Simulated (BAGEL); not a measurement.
# B2PH5 (SMILES BPB) at HF/6-31G(d) (density fitting with qzvpp-jkfit, spherical functions)

Aim: the electronic atomisation energy of B2PH5 at HF/6-31G* (density fitting with qzvpp-jkfit, spherical functions), from 4 runs. 

Program for the calculation: BAGEL 1.2.2.

15 further runs of the same task are left out: 15 set aside as unsound or not needed.

### Step 1. The structure to begin with

B2PH5 has 8 atoms, charge 0, and is taken as a singlet. As SMILES, `BPB`. The coordinates come from a GFN2-xTB relaxation.

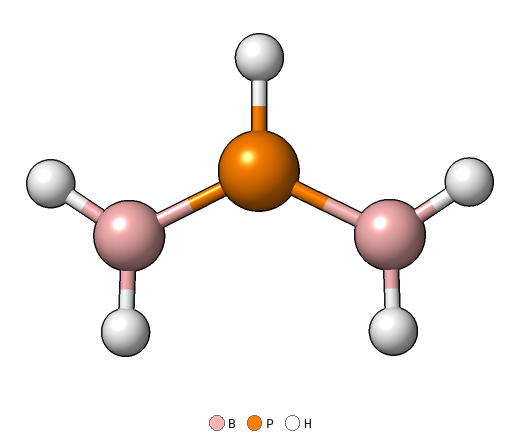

Viewed from a chosen angle; boron pink, phosphorus orange, hydrogen white.

### Step 2. A single-point energy at HF/6-31G(d) (density fitting with qzvpp-jkfit, spherical functions)

calc.json reads:

```json
{ "bagel": [

{
  "title": "molecule",
  "basis": "6-31gs.json",
  "df_basis": "qzvpp-jkfit",
  "angstrom": true,
  "geometry": [
    { "atom": "B", "xyz": [      -1.222880,       0.755110,      -0.773190 ] },
    { "atom": "P", "xyz": [      -0.053230,       0.244130,       0.489240 ] },
    { "atom": "B", "xyz": [       1.289880,      -0.938350,       0.346080 ] },
    { "atom": "H", "xyz": [      -2.093210,       1.493130,      -0.523530 ] },
    { "atom": "H", "xyz": [      -1.084030,       0.331020,      -1.855290 ] },
    { "atom": "H", "xyz": [      -0.275110,       0.748970,       1.749410 ] },
    { "atom": "H", "xyz": [       1.940270,      -1.226150,       1.273170 ] },
    { "atom": "H", "xyz": [       1.498310,      -1.407840,      -0.705890 ] }
  ]
},

{ "title": "hf" },

{ "title": "print", "file": "orbitals.molden", "orbitals": true }

]}
```

The basis set 6-31G* is read from a file made from the Basis Set Exchange's data (not shown).

Command:

```console
$ BAGEL_NUM_THREADS=1 BAGEL calc.json > calc.out
```

The program printed:

```text
* using 1 threads per process

  ===============================================================
  ===============================================================

  *** Geometry ***

  { "atom" : "B", "xyz" : [     -2.310908,      1.426951,     -1.461117 ] },
  { "atom" : "P", "xyz" : [     -0.100590,      0.461339,      0.924530 ] },
  { "atom" : "B", "xyz" : [      2.437520,     -1.773225,      0.653996 ] },
  { "atom" : "H", "xyz" : [     -3.955594,      2.821607,     -0.989328 ] },
  { "atom" : "H", "xyz" : [     -2.048520,      0.625537,     -3.505990 ] },
  { "atom" : "H", "xyz" : [     -0.519883,      1.415348,      3.305906 ] },
  { "atom" : "H", "xyz" : [      3.666579,     -2.317088,      2.405943 ] },
  { "atom" : "H", "xyz" : [      2.831396,     -2.660432,     -1.333939 ] },

  Number of auxiliary basis functions:      368

  Since a DF basis is specified, we compute 2- and 3-index integrals:
    o Being stored without compression. Storage requirement is 0.009 GB

  Number of basis functions:       56
  Number of electrons      :       30

    * METHOD: MOLECULE                             0.13

  *** RHF ***

  === Nuclear Repulsion ===
    81.8141465121

      * DIIS with orbital gradients will be used.

  === RHF iteration (6-31gs.json) ===
      0       -392.90548491          0.01248603           0.02
      1       -392.95781266          0.00342161           0.02
      2       -392.96248534          0.00082783           0.02
      3       -392.96276682          0.00016466           0.02
      4       -392.96278897          0.00004030           0.02
      5       -392.96279039          0.00000986           0.02
      6       -392.96279044          0.00000275           0.02
      7       -392.96279045          0.00000080           0.02
      8       -392.96279045          0.00000026           0.02
      9       -392.96279045          0.00000008           0.02
     10       -392.96279045          0.00000002           0.02
     11       -392.96279045          0.00000000           0.02
    * SCF iteration converged.

    * Permanent dipole moment:
           (    0.034460,    -0.059362,    -0.166839) a.u.

    * METHOD: HF                                   0.32

    * METHOD: PRINT                                0.01

  ===============================================================
```

Wall time 0.59 s (1 thread of Arm Neoverse V1, shared host).

### Step 3. The B atom

input.json reads:

```json
{ "bagel" : [

{
  "title" : "molecule",
  "basis" : "6-31gs.json",
  "df_basis" : "qzvpp-jkfit",
  "angstrom" : true,
  "geometry" : [
    { "atom" : "B", "xyz" : [    0.000000,    0.000000,    0.000000 ] }
  ]
},
{ "title" : "uhf", "nopen" : 1 },
{ "title" : "print", "file" : "orbitals.molden", "orbitals" : true }

]}
```

The basis set 6-31G* is read from a file made from the Basis Set Exchange's data (not shown).

Run the same way, it converges to -24.52197 Eh (log not shown).

### Step 4. The H atom at the same level

input.json reads:

```json
{ "bagel" : [

{
  "title" : "molecule",
  "basis" : "6-31gs.json",
  "df_basis" : "qzvpp-jkfit",
  "angstrom" : "true",
  "geometry" : [
    { "atom" : "H", "xyz" : [       0.000000,       0.000000,       0.000000 ] }
  ]
},

{ "title" : "uhf", "nopen" : 1 },

{ "title" : "print", "file" : "orbitals.molden", "orbitals" : "true" }

]}
```

The basis set 6-31G* is read from a file made from the Basis Set Exchange's data (not shown).

Run the same way, it converges to -0.49823 Eh (log not shown).

### Step 5. The P atom

input.json reads:

```json
{ "bagel" : [

{
  "title" : "molecule",
  "basis" : "6-31gs.json",
  "df_basis" : "qzvpp-jkfit",
  "angstrom" : "true",
  "geometry" : [
    { "atom" : "P", "xyz" : [    0.000000,    0.000000,    0.000000 ] }
  ]
},
{
  "title" : "uhf",
  "nopen" : 3
},
{
  "title" : "print",
  "file" : "orbitals.molden",
  "orbitals" : "true"
}

]}
```

The basis set 6-31G* is read from a file made from the Basis Set Exchange's data (not shown).

Run the same way, it converges to -340.68904 Eh (log not shown).

### Step 6. Results

Level: HF/6-31G* (density fitting with qzvpp-jkfit, spherical functions).

```
                     quantity          value
       molecule: total energy  -392.96279 Eh
      molecule: dipole moment         0.46 D
        molecule: HOMO energy       -9.40 eV
        molecule: LUMO energy        1.52 eV
      molecule: HOMO–LUMO gap       10.93 eV
         B atom: total energy   -24.52197 Eh
        B atom: dipole moment         0.00 D
                 B atom: ⟨S²⟩          0.754
         H atom: total energy    -0.49823 Eh
        H atom: dipole moment         0.00 D
                 H atom: ⟨S²⟩          0.750
         P atom: total energy  -340.68904 Eh
        P atom: dipole moment         0.00 D
                 P atom: ⟨S²⟩          3.750
electronic atomisation energy      20.099 eV
```

**Reading.** Taking the molecule apart into free atoms costs 20.10 eV (1939 kJ/mol), before zero-point energy and without spin-orbit coupling. Hartree–Fock lacks the correlation of the bonding pairs, which as a rule makes this value much too low; in minimal bases other errors can mask that.
